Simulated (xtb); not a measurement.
# C3H11AsSi (SMILES [SiH3]CCC[AsH2]) at GFN1-xTB

What is the electronic atomisation energy of C3H11AsSi at GFN1-xTB? 

The results are computed with xtb 6.7.1.

### Step 1. Starting point

C3H11AsSi has 16 atoms, charge 0, and is taken as a singlet. SMILES: `[SiH3]CCC[AsH2]`. Geometry: a GFN2-xTB relaxation, a rough one for these elements and not checked as a minimum. This is one conformer, not always the lowest.

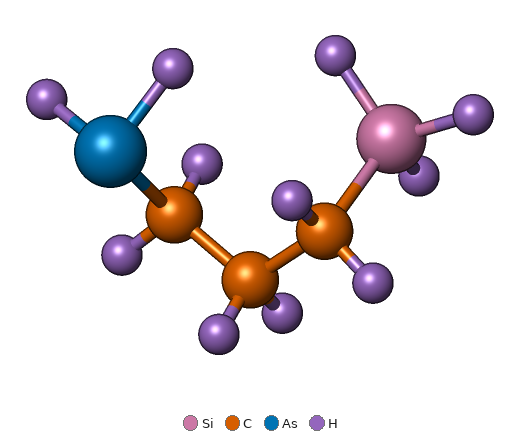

The structure, seen from a chosen angle (silicon pink, carbon orange, arsenic blue, hydrogen purple).

### Step 2. Energy and forces at GFN1-xTB

input.xyz

```xyz
16

Si     0.069420     1.695730    -1.142450
C      0.918070     0.833270     0.325800
C      1.072910    -0.676860     0.172190
C     -0.261770    -1.406240     0.077830
As    -1.419320    -1.100340     1.666280
H      0.280970     3.139380    -1.014540
H      0.670410     1.210250    -2.388540
H     -1.372890     1.427330    -1.159930
H      0.355050     1.034750     1.245680
H      1.909510     1.269720     0.470510
H      1.626410    -1.070010     1.034400
H      1.669850    -0.890330    -0.720660
H     -0.789160    -1.119240    -0.834230
H     -0.072170    -2.484070     0.023810
H     -2.129730     0.101660     1.111250
H     -2.527550    -1.965000     1.132600
```

On the command line:

```console
$ xtb --json -c 0 --gfn 1 --grad -- input.xyz | tee input.out
```

Output:

```text
* xtb version 6.7.1
[...]
          :  # basis functions                  54          :
[...]
          :  # electrons                        32          :
[...]
          :  Hamiltonian                  GFN1-xTB          :
[...]
          :  net charge                          0          :
          :  unpaired electrons                  0          :
[...]
   *** convergence criteria satisfied after 12 iterations ***
[...]
         ::                     SUMMARY                     ::
         :::::::::::::::::::::::::::::::::::::::::::::::::::::
         :: total energy             -16.487099334128 Eh    ::
         :: gradient norm              0.022369360543 Eh/a0 ::
         :: HOMO-LUMO gap              5.742572803883 eV    ::
         ::.................................................::
         :: SCC energy               -16.653564031978 Eh    ::
         :: -> electrostatic           0.005902533087 Eh    ::
         :: repulsion energy           0.173484592979 Eh    ::
         :: dispersion energy         -0.007019895129 Eh    ::
         :: halogen bond corr.         0.000000000000 Eh    ::
         :: add. restraining           0.000000000000 Eh    ::
         :: total charge              -0.000000000000 e     ::
         :::::::::::::::::::::::::::::::::::::::::::::::::::::
[...]
        16        2.0000           -0.4181341             -11.3780 (HOMO)
        17                         -0.2070984              -5.6354 (LUMO)
[...]
     #   Z sym  total        # sym  WBO       # sym  WBO       # sym  WBO
 ---------------------------------------------------------------------------
     1  14      4.096 --     2      1.061     7      0.937     8      0.936
                             6      0.936
     2   6      3.957 --     1      1.061     3      0.979    10      0.928
                             9      0.927
     3   6      3.998 --     4      1.020    11      0.982     2      0.979
                            12      0.971
     4   6      3.993 --     3      1.020     5      0.981    14      0.978
                            13      0.969
     5  33      2.959 --    16      0.985    15      0.982     4      0.981
     6   1      0.989 --     1      0.936
     7   1      0.990 --     1      0.937
     8   1      0.992 --     1      0.936
     9   1      1.002 --     2      0.927
[...]
          | TOTAL ENERGY              -16.487099334128 Eh   |
          | GRADIENT NORM               0.022369360543 Eh/α |
          | HOMO-LUMO GAP               5.742572803883 eV   |
           -------------------------------------------------
[...]
```

Standard error:

```text
normal termination of xtb
```

It took 0.049 s on 1 thread of Arm Neoverse N1, shared host.

### Step 3. The As atom: a single-point energy at GFN1-xTB

.CHRG

```
0
```

.UHF

```
3
```

input.xyz

```xyz
1

As     0.00000000     0.00000000     0.00000000
```

Run the same way, it converges to -2.19940 Eh (log not shown).

### Step 4. The C atom: a single-point energy at GFN1-xTB

in.coord

```
$coord angs
     0.0000000     0.0000000     0.0000000  C
$end
```

Run the same way, it converges to -1.73932 Eh (log not shown).

### Step 5. The H atom: a single-point energy at GFN1-xTB

.CHRG is that of step 3.

.UHF

```
1
```

in.coord

```
$coord angs
     0.0000000     0.0000000     0.0000000  H
$end
```

Run the same way, it converges to -0.40143 Eh (log not shown).

### Step 6. The Si atom: a single-point energy at GFN1-xTB

start.xyz

```xyz
1

Si     0.00000     0.00000     0.00000
```

Run the same way, it converges to -1.62345 Eh (log not shown).

### Step 7. Summary of results

At GFN1-xTB:

| quantity | value |
| --- | --- |
| molecule: total energy | -16.48710 Eh |
| molecule: dipole moment | 1.09 D |
| molecule: HOMO energy | -11.38 eV |
| molecule: LUMO energy | -5.64 eV |
| molecule: HOMO–LUMO gap | 5.74 eV |
| molecule: dispersion energy | -18.43 kJ/mol |
| molecule: largest force on an atom | 0.716 eV/Å |
| As atom: total energy | -2.19940 Eh |
| As atom: dipole moment | 0.00 D |
| As atom: HOMO energy (partly filled) | -8.27 eV |
| As atom: LUMO energy | -1.25 eV |
| C atom: total energy | -1.73932 Eh |
| C atom: dipole moment | 0.00 D |
| C atom: HOMO energy (partly filled) | -10.05 eV |
| C atom: LUMO energy | -10.05 eV |
| H atom: total energy | -0.40143 Eh |
| H atom: dipole moment | 0.00 D |
| H atom: HOMO energy (partly filled) | -10.92 eV |
| Si atom: total energy | -1.62345 Eh |
| Si atom: dipole moment | 0.00 D |
| Si atom: HOMO energy (partly filled) | -7.56 eV |
| Si atom: LUMO energy | -7.56 eV |
| electronic atomisation energy | 82.466 eV |

In words: The method runs without spin polarisation, so open shells lack the exchange term that lowers high spin: such energies come out too high. The largest force (molecule) is 0.72 eV/Å: the shape isn't a stationary point for this species at this level. Taking the molecule apart into free atoms costs 82.47 eV (1902 kcal/mol), before zero-point energy and without spin-orbit coupling. Tight-binding and semi-empirical models aren't fitted to free atoms, so this value can be far from the true one. Mulliken charges (molecule) run from -0.15 on C2 to +0.23 on Si1.
